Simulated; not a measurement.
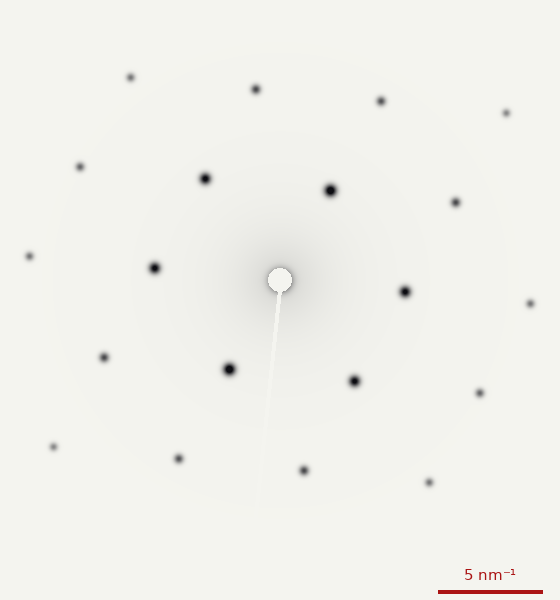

Kinematic zone-axis pattern, calculated for 200 keV electrons with B = 1 Å².

Phase: Y, space group Im-3m (No. 229), a = 4.04 Å. Structure: the input geometry of an electronic-structure calculation (not necessarily at equilibrium); the starting structure was generated, so it need not be a known form of this composition.

```tsv
atom	site	symmetry	x	y	z
Y	2a	m-3m	0.0000	0.0000	0.0000
```

Measure the pattern against the scale bar and name the zone.

Answer. The spots form a centred rectangular net whose two shortest vectors correspond to d = 2.02 Å and 1.65 Å, 65.9° apart. They index as 0 0 2 and 1 -2 1, so the zone axis is [210] (or an equivalent direction of <210>).

Which reflections of this zone are missing, and why?

Answer. The lattice centring (I) removes all reflections that break h + k + l = 2n.

Run time: the PBE single point behind this took 8.1 s of wall time on 2 threads (processor not recorded). The program was a development build.
